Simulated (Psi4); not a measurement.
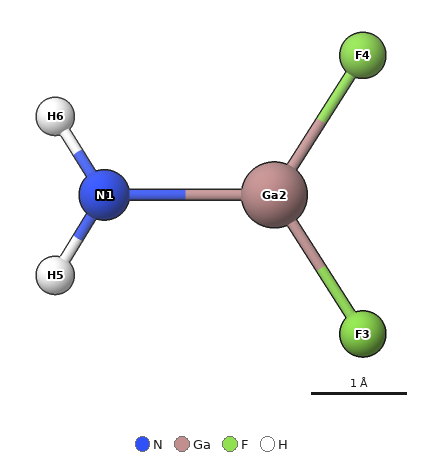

*The input geometry (ball-and-stick view, seen on its broad side; atoms are numbered from 1 in the order of the input). Sticks mark near contacts.*

Bond lengths as drawn: F–Ga 1.74 Å, Ga–N 1.79 Å and H–N 1.01 Å.

Excited-state calculation of GaNH2F2

- system: GaNH2F2, SMILES [NH2][Ga]([F])[F]
- method: TDDFT (PBE)/cc-pVDZ, RKS (Psi4 1.11)

The geometry comes from this level: PBE0-D4/def2-TZVP.

**The input (run.py)**
```python
import psi4

psi4.set_memory('1600 MB')
psi4.set_num_threads(1)
psi4.core.set_output_file('output.dat', False)

molecule = psi4.geometry("""
N     -0.297500     0.963700    -0.172700
Ga     0.284200    -0.715300     0.042000
F      1.685000    -1.101600     0.997700
F     -0.455300    -2.067700    -0.763400
H      0.025100     1.704800     0.425700
H     -1.199500     1.152100    -0.575400
symmetry c1
""")

psi4.set_options({
    'basis': 'cc-pVDZ',
    'puream': True,
    'scf_type': 'pk',
    'dft_radial_points': 99,
    'dft_spherical_points': 590,
    'save_jk': True,
})

from psi4.driver.procrouting.response.scf_response import tdscf_excitations
e_tot, wfn = psi4.energy("pbe", return_wfn=True)
states = tdscf_excitations(wfn, states=4, tda=False)
for k, s in enumerate(states, 1):
    print(f"root {k}: {s['EXCITATION ENERGY'] * 27.211386:.4f} eV  f = {s['OSCILLATOR STRENGTH (LEN)']:.4f}  {s['SYMMETRY']}")
print('E =', round(e_tot, 9))
for k, v in sorted(psi4.core.scalar_variables().items()):
    print(f'{k:45s} {v:18.10f}')
```

Hardware: 1 thread of AMD EPYC (Zen 3), 24 GiB of memory available, shared host.

Launched with:
```bash
python run.py
```

**Log**
```
=> Loading Basis Set <=

    Name: CC-PVDZ
    Role: ORBITAL
    Keyword: BASIS

         ---------------------------------------------------------
                                   SCF
                              RKS Reference
                        1 Threads,   1525 MiB Core
         ---------------------------------------------------------

  ==> Geometry <==

    Molecular point group: c1
    Full point group: C1

    Geometry (in Angstrom), charge = 0, multiplicity = 1:

       Center              X                  Y                   Z               Mass
    ------------   -----------------  -----------------  -----------------  -----------------
         N           -0.603349540411     1.721299217554    -0.211555984767    14.003074004430
         GA          -0.021649540411     0.042299217554     0.003144015233    68.925573500000
         F            1.379150459589    -0.344000782446     0.958844015233    18.998403162730
         F           -0.761149540411    -1.310100782446    -0.802255984767    18.998403162730
         H           -0.280749540411     2.462399217554     0.386844015233     1.007825032230
         H           -1.505349540411     1.909699217554    -0.614255984767     1.007825032230

  Running in c1 symmetry.

  Rotational constants: A =      0.20229  B =      0.19051  C =      0.09820 [cm^-1]
  Rotational constants: A =   6064.50525  B =   5711.32641  C =   2943.94754 [MHz]
  Nuclear repulsion =  296.371046276479149

  Charge       = 0
  Multiplicity = 1
  Electrons    = 58
  Nalpha       = 29
  Nbeta        = 29

  ==> Algorithm <==

  SCF Algorithm Type is PK.
  DIIS enabled.
  MOM disabled.
  Fractional occupation disabled.
  Guess Type is SAD.
  Energy threshold   = 1.00e-06
  Density threshold  = 1.00e-06
  Integral threshold = 1.00e-12

  ==> Primary Basis <==

  Basis Set: CC-PVDZ
    Blend: CC-PVDZ
    Number of shells: 35
    Number of basis functions: 79
    Number of Cartesian functions: 84
    Spherical Harmonics?: true
    Max angular momentum: 2

  ==> DFT Potential <==

   => LibXC <=

    Version 7.1.2

   => Composite Functional: PBE <=

    PBE GGA Exchange-Correlation Functional

    Deriv               =              1
    GGA                 =           TRUE
    Meta                =          FALSE

    Exchange Hybrid     =          FALSE
    MP2 Hybrid          =          FALSE

   => Exchange Functionals <=

    1.0000     XC_GGA_X_PBE

   => Correlation Functionals <=

    1.0000     XC_GGA_C_PBE

   => LibXC Density Thresholds  <==

    XC_GGA_C_PBE:  1.00E-12
    XC_GGA_X_PBE:  1.00E-15

   => Molecular Quadrature <=

    Radial Scheme          =       TREUTLER
    Pruning Scheme         =           NONE
    Nuclear Scheme         =       TREUTLER

    Blocking Scheme        =         OCTREE
    BS radius alpha        =              1
    Pruning alpha          =              1
    Radial Points          =             99
    Spherical Points       =            590
    Total Points           =         335653
    Total Blocks           =           2451
    Max Points             =            256
    Max Functions          =             79
    Weights Tolerance      =       1.00E-15

  ==> Integral Setup <==

  Using in-core PK algorithm.
   Calculation information:
      Number of atoms:                   6
      Number of AO shells:              35
      Number of primitives:            166
      Number of atomic orbitals:        84
      Number of basis functions:        79

      Integral cutoff                 1.00e-12
      Number of threads:                 1

  Performing in-core PK
  Using 9988760 doubles for integral storage.
  We computed 185421 shell quartets total.
  Whereas there are 198765 unique shell quartets.

  ==> DiskJK: Disk-Based J/K Matrices <==

    J tasked:                  Yes
    K tasked:                   No
    wK tasked:                  No
    Memory [MiB]:              531
    Schwarz Cutoff:          1E-12

  Cached 100.0% of DFT collocation blocks in 0.599 [GiB].

  Minimum eigenvalue in the overlap matrix is 1.9347856722E-02.
  Reciprocal condition number of the overlap matrix is 4.3233829823E-03.
    Using symmetric orthogonalization.

  ==> Pre-Iterations <==

  SCF Guess: Superposition of Atomic Densities via on-the-fly atomic UHF (no occupation information).

   -------------------------
    Irrep   Nso     Nmo
   -------------------------
     A         79      79
   -------------------------
    Total      79      79
   -------------------------

  ==> Iterations <==

                        Total Energy        Delta E     RMS |[F,P]|

   @RKS iter SAD: -2176.31866028864852   -2.17632e+03   0.00000e+00
   @RKS iter   1: -2179.29714778222933   -2.97849e+00   1.49889e-02 DIIS/ADIIS
   @RKS iter   2: -2178.35548908740748    9.41659e-01   2.60135e-02 DIIS/ADIIS
   @RKS iter   3: -2179.97596585695328   -1.62048e+00   3.77098e-03 DIIS/ADIIS
   @RKS iter   4: -2179.97747180290116   -1.50595e-03   3.78760e-03 DIIS/ADIIS
   @RKS iter   5: -2180.01858626452849   -4.11145e-02   3.54007e-04 DIIS/ADIIS
   @RKS iter   6: -2180.01874425063761   -1.57986e-04   2.33121e-04 DIIS/ADIIS
   @RKS iter   7: -2180.01887494122184   -1.30691e-04   2.87421e-05 DIIS
   @RKS iter   8: -2180.01887711117342   -2.16995e-06   5.34857e-06 DIIS
   @RKS iter   9: -2180.01887720335571   -9.21823e-08   7.58640e-07 DIIS
  Energy and wave function converged.

  ==> Post-Iterations <==

   Electrons on quadrature grid:
      Ntotal   =   58.0000030055 ; deviation = 3.006e-06

    Orbital Energies [Eh]
    ---------------------

    Doubly Occupied:

       1A   -370.991607     2A    -45.387926     3A    -40.234433
       4A    -40.229933     5A    -40.229360     6A    -24.236503
       7A    -24.236483     8A    -14.008899     9A     -5.317159
      10A     -3.648108    11A     -3.640370    12A     -3.638261
      13A     -1.038695    14A     -1.033599    15A     -0.810269
      16A     -0.775004    17A     -0.773361    18A     -0.771433
      19A     -0.764276    20A     -0.746041    21A     -0.457010
      22A     -0.441983    23A     -0.371170    24A     -0.357201
      25A     -0.334857    26A     -0.314553    27A     -0.313193
      28A     -0.309682    29A     -0.240268

    Virtual:

      30A     -0.069854    31A     -0.023522    32A      0.037876
      33A      0.050504    34A      0.090154    35A      0.126878
      36A      0.194275    37A      0.196125    38A      0.272719
      39A      0.302263    40A      0.350788    41A      0.368340
      42A      0.389816    43A      0.490307    44A      0.497918
      45A      0.633030    46A      0.684704    47A      0.735586
      48A      0.808886    49A      0.910067    50A      1.077595
      51A      1.161184    52A      1.217487    53A      1.223629
      54A      1.251627    55A      1.254447    56A      1.288283
      57A      1.370511    58A      1.395021    59A      1.561480
      60A      1.687111    61A      1.890007    62A      1.919540
      63A      2.090219    64A      2.131508    65A      2.158844
      66A      2.231633    67A      2.303726    68A      2.689328
      69A      2.816899    70A      3.480525    71A      3.483877
      72A      3.485338    73A      3.503536    74A      3.514691
      75A      3.517422    76A      3.521952    77A      3.579462
      78A      3.595410    79A      3.631504

    Final Occupation by Irrep:
              A
    DOCC [    29 ]
    NA   [    29 ]
    NB   [    29 ]

  @RKS Final Energy: -2180.01887720335571

   => Energetics <=

    Nuclear Repulsion Energy =            296.3710462764791487
    One-Electron Energy =               -3628.9270808503374610
    Two-Electron Energy =                1255.7050013803536785
    DFT Exchange-Correlation Energy =    -103.1678440098510521
    Empirical Dispersion Energy =           0.0000000000000000
    VV10 Nonlocal Energy =                  0.0000000000000000
    Total Energy =                      -2180.0188772033557143

Computation Completed

Properties will be evaluated at   0.000000,   0.000000,   0.000000 [a0]

Properties computed using the SCF density matrix

 Multipole Moments:

 ------------------------------------------------------------------------------------
     Multipole            Electronic (a.u.)      Nuclear  (a.u.)        Total (a.u.)
 ------------------------------------------------------------------------------------

 L = 1.  Multiply by 2.5417464519 to convert [e a0] to [Debye]
 Dipole X            :          1.5527656           -2.1139862           -0.5612207
 Dipole Y            :         -4.2077873            5.3773189            1.1695316
 Dipole Z            :          0.4219609           -0.3808689            0.0410920
 Magnitude           :                                                    1.2978680

 ------------------------------------------------------------------------------------

	total time  =         18 seconds =       0.30 minutes

******************************************************************************************
**********                               WARNING                                **********
**********       The names of excited state variables changed between 1.5       **********
**********     and 1.6. For a quick solution, remove the symmetry specifier     **********
**********   from the variable name. For full details, see 'Notes on Psivars'   **********
**********                        in the documentation.                         **********
******************************************************************************************

         ---------------------------------------------------------
                         TDSCF excitation energies
         ---------------------------------------------------------

  ==> Options <==

     Residual threshold  : 1.0000e-04
     Initial guess       : denominators
     Reference           : RHF
     Solver type         : RPA (Hamiltonian)

  ==> Requested Excitations <==

      4 singlet states with A symmetry

  ==> Seeking the lowest 4 singlet states with A symmetry

                        Generalized Hamiltonian Solver

  ==> Options <==

    Max number of iterations        = 60
    Eigenvector tolerance           = 1.0000e-04
    Max number of expansion vectors = 800

  => Iterations <=
                              Max[D[value]]     Max[|R|]   # vectors
  HamiltonianSolver iter   1:   2.49912e-01  1.19210e-01     16
  HamiltonianSolver iter   2:   5.12630e-03  5.93276e-02     20
  HamiltonianSolver iter   3:   6.72682e-04  2.10287e-02     28
  HamiltonianSolver iter   4:   6.92887e-05  7.30944e-03     36
  HamiltonianSolver iter   5:   5.75013e-06  2.76083e-03     44
  HamiltonianSolver iter   6:   7.94567e-07  9.43886e-04     52
  HamiltonianSolver iter   7:   8.70259e-08  3.19172e-04     60
  HamiltonianSolver iter   8:   8.34233e-09  1.28021e-04     66
  HamiltonianSolver iter   9:   1.24568e-09  7.62596e-05     68      Converged

******************************************************************************************
**********                               WARNING                                **********
**********  Length-gauge rotatory strengths are **NOT** gauge-origin invariant  **********
******************************************************************************************

                                    Excitation Energy         Total Energy        Oscillator Strength             Rotatory Strength
     #   Sym: GS->ES (Trans)        au              eV              au          au (length)    au (velocity)    au (length)    au (velocity)
    ---- -------------------- --------------- --------------- --------------- --------------- --------------- --------------- ---------------
     1        A->A (1 A)       0.17947         4.88356        -2179.83941      0.0231          0.0284          0.0001          0.0001
     2        A->A (1 A)       0.24054         6.54545        -2179.77834      0.0105          0.0024          0.0001          0.0000
     3        A->A (1 A)       0.24678         6.71535        -2179.77209      0.0156          0.0151          0.0000          0.0000
     4        A->A (1 A)       0.24911         6.77871        -2179.76976      0.0005          0.0004         -0.0000         -0.0000

Contributing excitations and de-excitations
Only contributions with abs(coeff) > 1.00e-01 will be printed:

Excited State    1 (1 A):   0.17947 au   253.88 nm f = 0.0231
  Sums of squares: Xssq =  1.001511e+00; Yssq =  1.510943e-03; Xssq - Yssq =  1.000000e+00
     29a  ->  30a     0.992845 (98.574%)

Excited State    2 (1 A):   0.24054 au   189.42 nm f = 0.0105
  Sums of squares: Xssq =  1.003350e+00; Yssq =  3.349565e-03; Xssq - Yssq =  1.000000e+00
     27a  ->  30a     0.592919 (35.155%)
     29a  ->  31a     0.792167 (62.753%)

Excited State    3 (1 A):   0.24678 au   184.63 nm f = 0.0156
  Sums of squares: Xssq =  1.000577e+00; Yssq =  5.773006e-04; Xssq - Yssq =  1.000000e+00
     24a  ->  30a    -0.103822 ( 1.078%)
     26a  ->  30a     0.146086 ( 2.134%)
     28a  ->  30a    -0.978231 (95.694%)

Excited State    4 (1 A):   0.24911 au   182.90 nm f = 0.0005
  Sums of squares: Xssq =  1.000220e+00; Yssq =  2.204549e-04; Xssq - Yssq =  1.000000e+00
     26a  ->  30a    -0.988374 (97.688%)
     28a  ->  30a    -0.141300 ( 1.997%)

******************************************************************************************
**********                               WARNING                                **********
**********       The names of excited state variables changed between 1.5       **********
**********     and 1.6. For a quick solution, remove the symmetry specifier     **********
**********   from the variable name. For full details, see 'Notes on Psivars'   **********
**********                        in the documentation.                         **********
******************************************************************************************
```

**Standard output**
```
root 1: 4.8836 eV  f = 0.0231  A
root 2: 6.5455 eV  f = 0.0105  A
root 3: 6.7154 eV  f = 0.0156  A
root 4: 6.7787 eV  f = 0.0005  A
E = -2180.018877203
CURRENT ENERGY                                  -2180.0188772034
CURRENT REFERENCE ENERGY                        -2180.0188772034
DD SOLVATION ENERGY                                 0.0000000000
DFT FUNCTIONAL TOTAL ENERGY                     -2180.0188772034
DFT TOTAL ENERGY                                -2180.0188772034
DFT VV10 ENERGY                                     0.0000000000
DFT XC ENERGY                                    -103.1678440099
GRID ELECTRONS ALPHA                               29.0000015028
GRID ELECTRONS BETA                                29.0000015028
GRID ELECTRONS TOTAL                               58.0000030055
NUCLEAR REPULSION ENERGY                          296.3710462765
ONE-ELECTRON ENERGY                             -3628.9270808503
PCM POLARIZATION ENERGY                             0.0000000000
PE ENERGY                                           0.0000000000
SCF ITERATION ENERGY                            -2180.0188772034
SCF ITERATIONS                                      9.0000000000
SCF TOTAL ENERGY                                -2180.0188772034
TWO-ELECTRON ENERGY                              1255.7050013804
XC GRID RADIAL POINTS                              99.0000000000
XC GRID SPHERICAL POINTS                          590.0000000000
XC GRID TOTAL POINTS                           335653.0000000000
```

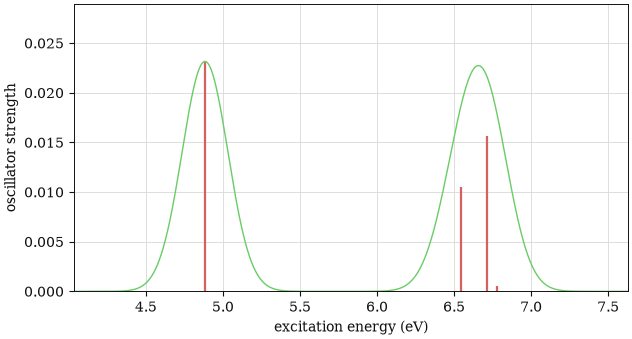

*Computed excitations as sticks (degenerate states added up, dark ones marked on the axis), with a Gaussian envelope of 0.35 eV full width at half maximum, scaled to the tallest.*

Of the 4 states the lowest lies at 4.88 eV (f = 0.023); the strongest line is at 4.88 eV, or 254 nm (f = 0.023).

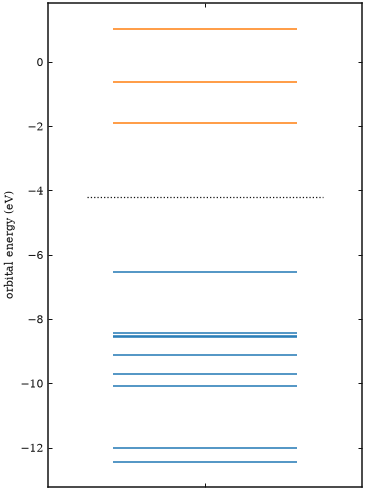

*Orbital energies near the frontier; the dotted line parts filled from empty levels, and levels within 0.02 eV of each other stand side by side.*

Highest filled −6.54 eV, lowest empty −1.90 eV, 4.64 eV apart.

**Results in brief**

```csv
quantity,value
outcome,converged
total energy,−2180.018877 hartree
basis functions,79
HOMO,−6.54 eV
LUMO,−1.90 eV
dipole moment,3.30 D
lowest excitation,4.88 eV
wall time,65 s
peak memory,1.1 GiB
```
